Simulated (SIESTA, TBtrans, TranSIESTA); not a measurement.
# Transport through 5 atomic layers of Ge(001), Ge-terminated, between Au(100) leads (relaxed at zero bias, lead layers held), part 5 of 5

Aim: how much does the transmission of 5 atomic layers of Ge(001), Ge-terminated, between Au(100) leads (relaxed at zero bias, lead layers held) hang on the level of theory, and what does each level cost? The current runs along the third cell vector; the first and last atoms are layers of the leads.

SIESTA 5.4.2, TranSIESTA 5.4.2 and TBtrans 5.4.2; PBE, numerical atomic orbitals (DZP), PseudoDojo norm-conserving files converted to PSML; other levels are named step by step (the session's first sound run).

So far, transmission at the Fermi level: step 5 (transmission at zero bias, case PBE, DZP) 0.632; step 7 (LDA PseudoDojo norm-conserving, case functional LDA) 0.651; step 9 (case basis TZP) 0.639.

## Step 11: Transmission at zero bias, case two zetas on s and p semicore shells

This step: PBE, numerical atomic orbitals (DZP), PseudoDojo norm-conserving files converted to PSML; open system by non-equilibrium Green functions (TBtrans 5.4.2).

File TBT.fdf:

```
TS.Voltage 0 eV
%block TBT.k
  12 0 0 0.0
  0 12 0 0.0
  0 0 1 0.0
%endblock TBT.k
%block TBT.Contour.line
  from -1.02 eV to 1.02 eV
  delta 0.04 eV
  method mid-rule
%endblock TBT.Contour.line
TBT.T.Bulk true
TBT.DOS.Gf true
TBT.T.Eig 0
TBT.Elecs.Eta 0.0001 eV
%include DEV.fdf
```

The run is started by

```console
$ OMP_NUM_THREADS=1 mpirun -n 4 tbtrans TBT.fdf > semicore.tbt0.out
```

Output:

```text
[set-up: chosen lines alone; mixer, timer, moment and ruler lines and repeats of a warning are left out throughout]
                           *  WELCOME TO TBtrans  *
reinit: Reading from file TBT.fdf
reinit: System Label: DEV
tbt: Number of transport k-points = 74
tbt: Electronic temperature (reference)             =  300.0000 K
tbt: No applied bias
tbt:           >> Electrodes <<
tbt: >> Left
tbt:   Chemical shift                               =    0.000000 eV
tbt:   Electronic temperature                       =  300.000000 K
[...]
tbt:   Electronic temperature                       =  300.000000 K
tbt:   Electrode self-energy imaginary Eta          =  0.1000E-03 eV
ts:              >> TBtrans contour <<
 Left principal cell is perfect!
 Right principal cell is perfect!
Region (15): [A]-device
  [ 9 -- 23 ]
  [ 1 -- 8 ]
  [ 9 -- 14 ]
  [ 24 -- 31 ]
  [ 17 -- 23 ]
Region (3): [TRI] device region
tbt: [memory] sum of electrode and sparse: 11.202 MB
tbt: Estimated file size of DEV.TBT.nc: 9.958 MB
[...]
Currents (ensure entire Fermi function window):
Left -> Right, V [V] / I [A]:  0.00000     V /  0.00000     A
Left -> Right, V [V] / P [W]:  0.00000     V /  0.00000     W
```

Wall time 11 min (4 MPI ranks of Arm Neoverse V1, shared host); peak memory 0.23 GiB.

One spin. The transmission by energy, zero at the Fermi level:

| energy (eV) | transmission |
| --- | --- |
| -1.000 | 0.554 |
| -0.920 | 0.588 |
| -0.800 | 0.571 |
| -0.600 | 0.544 |
| -0.400 | 0.618 |
| -0.240 | 0.652 |
| -0.200 | 0.630 |
| 0.000 | 0.634 |
| 0.200 | 0.645 |
| 0.400 | 0.686 |
| 0.600 | 0.736 |
| 0.800 | 0.771 |
| 0.840 | 0.772 |
| 1.000 | 0.744 |

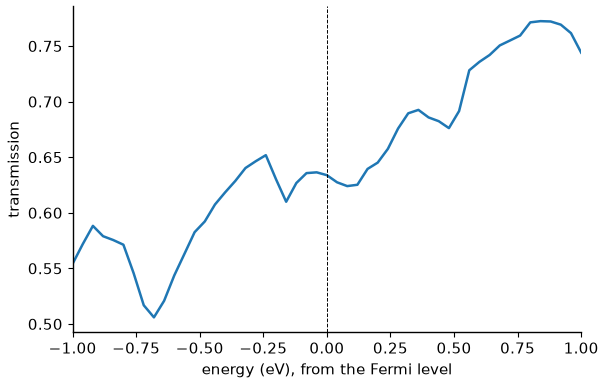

Transmission, plotted against energy.

The conductance is 0.632 G0, within 0.5 % of that of the case PBE, DZP. Per area that is a resistance of 0.00355 Ω µm², or 2.37 fΩ m² once the contact resistance of the lead's 1.905 channels (thermal mean) is taken off.

## Step 12: The junction at zero bias, case basis SZP

This step: PBE, numerical atomic orbitals (SZP), PseudoDojo norm-conserving files converted to PSML; open system by non-equilibrium Green functions (TranSIESTA 5.4.2).

Changed here: basis SZP. A smaller basis is cheaper as a rule and a larger one more complete; the conductance shows what that is worth. The electrode was run again at this level first.

File DEV.fdf:

```
SystemLabel DEV
NumberOfAtoms 31
NumberOfSpecies 2
%block ChemicalSpeciesLabel
  1 79 Au
  2 32 Ge
%endblock ChemicalSpeciesLabel
LatticeConstant 1.0 Ang
%block LatticeVectors
  4.170000 0.000000 0.000000
  0.000000 4.170000 0.000000
  0.000000 0.000000 33.895206
%endblock LatticeVectors
AtomicCoordinatesFormat Ang
%block AtomicCoordinatesAndAtomicSpecies
  0.000000 0.000000 1.042500 1
  2.085000 2.085000 1.042500 1
  2.085000 0.000000 3.127500 1
  0.000000 2.085000 3.127500 1
  0.000000 0.000000 5.212500 1
  2.085000 2.085000 5.212500 1
  2.085000 0.000000 7.297500 1
  0.000000 2.085000 7.297500 1
  -0.000000 -0.000000 9.309218 1
  2.085000 2.085000 9.289566 1
  2.085000 0.000000 11.233937 1
  -0.000000 2.085000 11.454477 1
  0.000000 0.000000 13.006422 2
  2.085000 -0.000000 14.480482 2
  2.085000 2.085000 15.906889 2
  0.000000 2.085000 17.335949 2
  0.000000 0.000000 18.818758 2
  2.085000 0.000000 20.378970 1
  -0.000000 2.085000 20.611392 1
  0.000000 0.000000 22.548599 1
  2.085000 2.085000 22.572477 1
  2.085000 -0.000000 24.578818 1
  -0.000000 2.085000 24.578402 1
  0.000000 0.000000 26.597706 1
  2.085000 2.085000 26.597706 1
  2.085000 0.000000 28.682706 1
  0.000000 2.085000 28.682706 1
  0.000000 0.000000 30.767706 1
  2.085000 2.085000 30.767706 1
  2.085000 0.000000 32.852706 1
  0.000000 2.085000 32.852706 1
%endblock AtomicCoordinatesAndAtomicSpecies
XC.Functional GGA
XC.Authors PBE
PAO.BasisSize SZP
PAO.EnergyShift 0.01 Ry
PAO.SplitNorm 0.15
Mesh.Cutoff 300 Ry
ElectronicTemperature 300 K
Spin non-polarized
MaxSCFIterations 200
SCF.MustConverge true
SCF.DM.Tolerance 0.002
SCF.H.Tolerance 0.03 eV
TS.SCF.DM.Tolerance 0.0001
TS.SCF.H.Tolerance 2.205e-04 Ry
SCF.Mixer.Method Pulay
SCF.Mixer.Weight 0.05
SCF.Mixer.History 10
WriteMullikenPop 1
%block kgrid.MonkhorstPack
  6 0 0 0.0
  0 6 0 0.0
  0 0 2 0.0
%endblock kgrid.MonkhorstPack
%block TS.Elecs
  Left
  Right
%endblock TS.Elecs
%block TS.Elec.Left
  HS ELEC.TSHS
  DM-init bulk
  chemical-potential Left
  semi-inf-direction -A3
  electrode-position 1
  bulk true
  Eta 0.0001 eV
  Out-of-core true
  tbt.Out-of-core false
%endblock TS.Elec.Left
%block TS.Elec.Right
  HS ELEC.TSHS
  DM-init bulk
  chemical-potential Right
  semi-inf-direction +A3
  electrode-position end -1
  bulk true
  Eta 0.0001 eV
  Out-of-core true
  tbt.Out-of-core false
%endblock TS.Elec.Right
%block TS.ChemPots
  Left
  Right
%endblock TS.ChemPots
%block TS.ChemPot.Left
  mu V/2
  contour.eq
    begin
      C-Left
      T-Left
    end
%endblock TS.ChemPot.Left
%block TS.Contour.C-Left
  part circle
  from -130.0 eV + V/2 to -10 kT + V/2
  points 40
  method g-legendre
%endblock TS.Contour.C-Left
%block TS.Contour.T-Left
  part tail
  from prev to inf
  points 10
  method g-fermi
%endblock TS.Contour.T-Left
%block TS.ChemPot.Right
  mu -V/2
  contour.eq
    begin
      C-Right
      T-Right
    end
%endblock TS.ChemPot.Right
%block TS.Contour.C-Right
  part circle
  from -130.0 eV - V/2 to -10 kT - V/2
  points 40
  method g-legendre
%endblock TS.Contour.C-Right
%block TS.Contour.T-Right
  part tail
  from prev to inf
  points 10
  method g-fermi
%endblock TS.Contour.T-Right
TS.Elecs.Neglect.Principal true
TS.Contours.Eq.Pole 2.5 eV
%block TS.Contours.nEq
  neq
%endblock TS.Contours.nEq
%block TS.Contour.nEq.neq
  part line
  from -|V|/2 - 5 kT to |V|/2 + 5 kT
  delta 0.02 eV
  method mid-rule
%endblock TS.Contour.nEq.neq
Diag.ParallelOverK true
SaveElectrostaticPotential true
DM.UseSaveDM true
SolutionMethod transiesta
TS.Voltage 0 eV
TS.SCF.dQ.Converge false
TS.Contours.nEq.Eta 0.005 eV
```

The run is started by

```console
$ OMP_NUM_THREADS=1 mpirun -n 4 siesta DEV.fdf > szp.scf0.out
```

Output:

```text
[...]
initatomlists: Number of atoms, orbitals, and projectors:     31   408   740
siesta: k-grid: Number of k-points = 46
ts: Voltage                                         =    0.0000 Volts
Attempting to read DM, EDM from TSDE file... Failed...
Attempting to read DM from file... Failed...
InitMesh: MESH = 48 x 48 x 360 = 829440
[...]
iscf     Eharris(eV)        E_KS(eV)     FreeEng(eV)     dDmax    Ef(eV) dHmax(eV)
[...]
ts-scf:   11  -136442.926795  -136442.788988  -136442.788988  0.000735 -2.275220  0.109760
[...]
ts-scf:   13  -136442.743144  -136442.719468  -136442.719468  0.000140 -2.275220  0.001865
ts-q:   258.623   150.564     1.433   150.564     1.430  0.495E-01
ts-scf:   14  -136442.717141  -136442.718322  -136442.718322  0.000008 -2.275220  0.000804
[...]
SCF Convergence by DM+H criterion
max |DM_out - DM_in|         :     0.0000084819
max |H_out - H_in|      (eV) :     0.0008042042
     Q(TS) - Q(dev)          :     0.0494732202
SCF cycle converged after 14 iterations
Total charge                  [Q]  :    564.04947
Excess charge                [dQ]  :  4.94732E-02
siesta:         Total = -116952.816351
siesta:         Fermi =      -2.275220
Job completed
```

It took 2.8 min on 4 MPI ranks; peak memory 1.1 GiB.

The open region is not held to a fixed charge; it ends 0.050 electron over neutrality, which can shift levels. The largest force on an atom between the electrode layers and over 3 Å from them is 0.48 eV/Å.

## Step 13: Transmission at zero bias, case basis SZP

This step: PBE, numerical atomic orbitals (SZP), PseudoDojo norm-conserving files converted to PSML; open system by non-equilibrium Green functions (TBtrans 5.4.2).

TBT.fdf is that of step 11.

The run is started by

```console
$ OMP_NUM_THREADS=1 mpirun -n 4 tbtrans TBT.fdf > szp.tbt0.out
```

Output:

```text
[set-up: chosen lines alone; mixer, timer, moment and ruler lines and repeats of a warning are left out throughout]
                           *  WELCOME TO TBtrans  *
reinit: Reading from file TBT.fdf
reinit: System Label: DEV
tbt: Number of transport k-points = 74
tbt: Electronic temperature (reference)             =  300.0000 K
tbt: No applied bias
tbt:           >> Electrodes <<
tbt: >> Left
tbt:   Chemical shift                               =    0.000000 eV
tbt:   Electronic temperature                       =  300.000000 K
[...]
tbt:   Electronic temperature                       =  300.000000 K
tbt:   Electrode self-energy imaginary Eta          =  0.1000E-03 eV
ts:              >> TBtrans contour <<
 Left principal cell is perfect!
 Right principal cell is perfect!
Region (15): [A]-device
  [ 9 -- 23 ]
  [ 1 -- 8 ]
  [ 9 -- 14 ]
  [ 24 -- 31 ]
  [ 17 -- 23 ]
Region (3): [TRI] device region
tbt: [memory] sum of electrode and sparse: 5.941 MB
tbt: Estimated file size of DEV.TBT.nc: 5.925 MB
[...]
Currents (ensure entire Fermi function window):
Left -> Right, V [V] / I [A]:  0.00000     V /  0.00000     A
Left -> Right, V [V] / P [W]:  0.00000     V /  0.00000     W
```

Wall time 2.2 min (4 MPI ranks); peak memory 0.2 GiB.

One spin. The transmission by energy, zero at the Fermi level:

| energy (eV) | transmission |
| --- | --- |
| -1.000 | 0.581 |
| -0.800 | 0.516 |
| -0.600 | 0.556 |
| -0.400 | 0.629 |
| -0.320 | 0.649 |
| -0.200 | 0.621 |
| 0.000 | 0.625 |
| 0.200 | 0.657 |
| 0.400 | 0.666 |
| 0.600 | 0.715 |
| 0.800 | 0.744 |
| 0.880 | 0.753 |
| 1.000 | 0.699 |

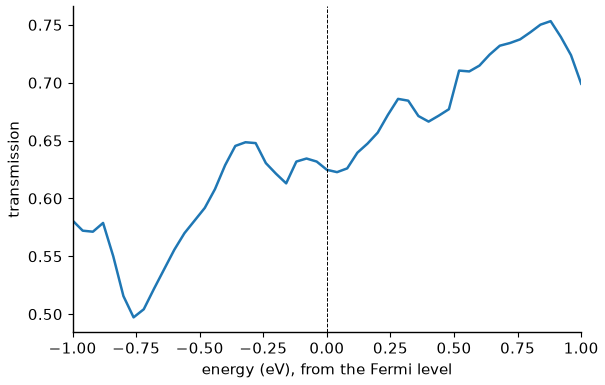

Transmission, plotted against energy.

The conductance is 0.627 G0, 0.51 % under that of the case PBE, DZP. Per area that is a resistance of 0.00358 Ω µm², or 2.39 fΩ m² once the contact resistance of the lead's 1.885 channels (thermal mean) is taken off.

## Step 14: Levels compared

This step: transmission of one junction over levels of basis, functional and code, with cost (SIESTA post-processed).

The levels are set side by side. They share one geometry, unless a row names other leads, so they differ by the settings that each row names.

Times from shared hosts. Ladder, by row:

| level | program | T at E_F, sum over listed spins | conductance (G0) | r.m.s. of T(E) from the first row | core-minutes, all zero-bias steps |
| --- | --- | --- | --- | --- | --- |
| PBE, DZP | TBtrans | 0.632 | 0.6304 | 0 | 58.56 |
| functional LDA | TBtrans | 0.6513 | 0.6506 | 0.01647 | 54.81 |
| basis TZP | TBtrans | 0.6395 | 0.6388 | 0.008687 | 129.1 |
| two zetas on s and p semicore shells | TBtrans | 0.6339 | 0.6321 | 0.005681 | 93.2 |
| basis SZP | TBtrans | 0.6247 | 0.6272 | 0.01885 | 20.24 |

1e-10 stands for smaller values and for energies where a level's lead has no channel. Transmission against energy, zero at the Fermi level:

| energy (eV) | PBE, DZP | functional LDA | basis TZP | two zetas on s and p semicore shells | basis SZP |
| --- | --- | --- | --- | --- | --- |
| -1.000 | 0.567 | 0.550 | 0.562 | 0.554 | 0.581 |
| -0.920 | 0.590 | 0.603 | 0.599 | 0.588 | 0.571 |
| -0.800 | 0.567 | 0.590 | 0.569 | 0.571 | 0.516 |
| -0.600 | 0.546 | 0.560 | 0.554 | 0.544 | 0.556 |
| -0.400 | 0.619 | 0.632 | 0.626 | 0.618 | 0.629 |
| -0.280 | 0.667 | 0.655 | 0.670 | 0.646 | 0.648 |
| -0.200 | 0.631 | 0.640 | 0.628 | 0.630 | 0.621 |
| 0.000 | 0.632 | 0.651 | 0.639 | 0.634 | 0.625 |
| 0.200 | 0.649 | 0.661 | 0.653 | 0.645 | 0.657 |
| 0.400 | 0.689 | 0.697 | 0.687 | 0.686 | 0.666 |
| 0.600 | 0.737 | 0.749 | 0.740 | 0.736 | 0.715 |
| 0.800 | 0.770 | 0.780 | 0.773 | 0.771 | 0.744 |
| 0.840 | 0.770 | 0.779 | 0.771 | 0.772 | 0.750 |
| 1.000 | 0.741 | 0.753 | 0.743 | 0.744 | 0.699 |

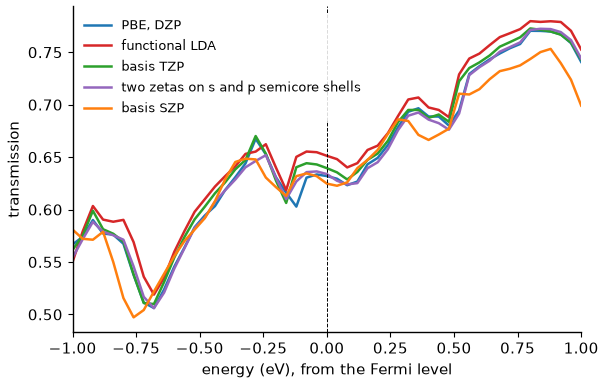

Transmission against energy.

## Step 15: The junction at zero bias: eta = 0.01

This step: PBE, numerical atomic orbitals (DZP), PseudoDojo norm-conserving files converted to PSML; open system by non-equilibrium Green functions (TranSIESTA 5.4.2).

Changed here: eta 0.01 eV. The broadening keeps the self-energies finite; too much of it smears T(E).

Changes to DEV.fdf since step 12:

```diff
@@ -49,3 +49,3 @@
 XC.Authors PBE
-PAO.BasisSize SZP
+PAO.BasisSize DZP
 PAO.EnergyShift 0.01 Ry
@@ -81,3 +81,3 @@
   bulk true
-  Eta 0.0001 eV
+  Eta 0.01 eV
   Out-of-core true
@@ -92,3 +92,3 @@
   bulk true
-  Eta 0.0001 eV
+  Eta 0.01 eV
   Out-of-core true
```

The run is started by

```console
$ OMP_NUM_THREADS=1 mpirun -n 4 siesta DEV.fdf > dzp.v0.scf0.out
```

Output:

```text
[...]
initatomlists: Number of atoms, orbitals, and projectors:     31   584   740
siesta: k-grid: Number of k-points = 46
ts: Voltage                                         =    0.0000 Volts
Attempting to read DM, EDM from TSDE file... Failed...
Attempting to read DM from file... Failed...
InitMesh: MESH = 48 x 48 x 360 = 829440
[...]
iscf     Eharris(eV)        E_KS(eV)     FreeEng(eV)     dDmax    Ef(eV) dHmax(eV)
[...]
ts-scf:   16  -136510.013777  -136510.018494  -136510.018494  0.000099 -2.251021  0.003681
[...]
ts-scf:   18  -136510.018482  -136510.014002  -136510.014002  0.000159 -2.251021  0.003711
ts-q:   258.865   150.853     1.169   150.853     1.175  0.625E-01
ts-scf:   19  -136510.004559  -136510.009300  -136510.009300  0.000037 -2.251021  0.000748
[...]
SCF Convergence by DM+H criterion
max |DM_out - DM_in|         :     0.0000367844
max |H_out - H_in|      (eV) :     0.0007476026
     Q(TS) - Q(dev)          :     0.0625497138
SCF cycle converged after 19 iterations
Total charge                  [Q]  :    564.06255
Excess charge                [dQ]  :  6.25497E-02
siesta:         Total = -116964.384697
siesta:         Fermi =      -2.251021
Job completed
```

The job ended after 7.7 min (4 MPI ranks; peak memory 1.2 GiB).

The open region is not held to a fixed charge; it ends 0.062 electron over neutrality, which can shift levels.

## Step 16: Transmission at zero bias: eta = 0.01

This step: PBE, numerical atomic orbitals (DZP), PseudoDojo norm-conserving files converted to PSML; open system by non-equilibrium Green functions (TBtrans 5.4.2).

Changes to TBT.fdf since step 13:

```diff
@@ -14,3 +14,3 @@
 TBT.T.Eig 0
-TBT.Elecs.Eta 0.0001 eV
+TBT.Elecs.Eta 0.01 eV
 %include DEV.fdf
```

The run is started by

```console
$ OMP_NUM_THREADS=1 mpirun -n 4 tbtrans TBT.fdf > dzp.v0.tbt0.out
```

Output:

```text
[set-up: chosen lines alone; mixer, timer, moment and ruler lines and repeats of a warning are left out throughout]
                           *  WELCOME TO TBtrans  *
reinit: Reading from file TBT.fdf
reinit: System Label: DEV
tbt: Number of transport k-points = 74
tbt: Electronic temperature (reference)             =  300.0000 K
tbt: No applied bias
tbt:           >> Electrodes <<
tbt: >> Left
tbt:   Chemical shift                               =    0.000000 eV
tbt:   Electronic temperature                       =  300.000000 K
[...]
tbt:   Electronic temperature                       =  300.000000 K
tbt:   Electrode self-energy imaginary Eta          =  0.1000E-01 eV
ts:              >> TBtrans contour <<
 Left principal cell is perfect!
 Right principal cell is perfect!
Region (15): [A]-device
  [ 9 -- 23 ]
  [ 1 -- 8 ]
  [ 9 -- 14 ]
  [ 24 -- 31 ]
  [ 17 -- 23 ]
Region (3): [TRI] device region
tbt: [memory] sum of electrode and sparse: 9.768 MB
tbt: Estimated file size of DEV.TBT.nc: 8.460 MB
[...]
Currents (ensure entire Fermi function window):
Left -> Right, V [V] / I [A]:  0.00000     V /  0.00000     A
Left -> Right, V [V] / P [W]:  0.00000     V /  0.00000     W
```

It took 4.4 min on 4 MPI ranks; peak memory 0.22 GiB.

One spin. The transmission by energy, zero at the Fermi level:

| energy (eV) | transmission |
| --- | --- |
| -1.000 | 0.561 |
| -0.920 | 0.585 |
| -0.800 | 0.562 |
| -0.600 | 0.543 |
| -0.400 | 0.615 |
| -0.280 | 0.655 |
| -0.200 | 0.629 |
| 0.000 | 0.627 |
| 0.200 | 0.644 |
| 0.400 | 0.684 |
| 0.600 | 0.731 |
| 0.800 | 0.762 |
| 0.840 | 0.764 |
| 1.000 | 0.735 |

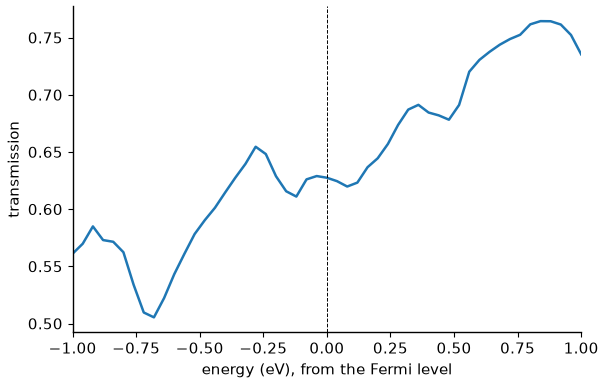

Transmission, plotted against energy.

The conductance is 0.626 G0, 0.68 % under that of the case PBE, DZP. Per area that is a resistance of 0.00358 Ω µm², or 2.37 fΩ m² once the contact resistance of the lead's 1.843 channels (thermal mean) is taken off.

## Step 17: Results

| Item | Value |
| --- | --- |
| conductance, PBE, DZP | 0.630 G₀ |
| conductance, functional LDA | 0.651 G₀ |
| conductance, basis TZP | 0.639 G₀ |
| conductance, two zetas on s and p semicore shells | 0.632 G₀ |
| conductance, basis SZP | 0.627 G₀ |
| conductance, eta 0.01 eV, no harm here | 0.626 G₀ |
| largest force component left on a free atom in the relaxation shown, at its settings | 0.0356 eV/Å |

What this shows: The conductance is 0.630 G0 by PBE, DZP and spans 0.627 (basis SZP) to 0.651 G0 (functional LDA) over the 5 levels of the ladder counted here; side tests aren't counted. So the choice hardly matters here. In the case PBE, DZP the junction passes 33 % of what the lead's channels allow. Among rungs that give a conductance the cost spans 20 to 129 core-minutes on shared hosts, where costs within about 30 % count as alike and the number of cycles enters too; among the ladder's rungs the cheapest within 10 % of the conductance by PBE, DZP is basis SZP, a match at the Fermi level that need not hold over the whole curve. The transverse mesh and the energy step were not refined, so the conductance is not shown to be converged. TranSIESTA warns that the electrodes have fewer than the 20 k-points along the current that it recommends. The film is strained to the lead's lattice, with one termination and registry. Spin-orbit coupling is left out. Of the session's 20 records, 5 are not shown: repeated electrode runs and relaxations, cycles of the same form as earlier ones, some side tests of settings, or summaries that rest on unsound runs.

[Logs are printed without paths, hosts, clocks, repeated set-up lines and the standing remarks that a program may print on its own settings, such as how far it seeks lower states.]

[Hosts, paths, dates, database ids (printed as entryN), source tags and the programs' standing remarks are cut or masked in the printed files.]

[The hand estimate by Mott's formula is printed only where it lies within 25 % of the full integral.]
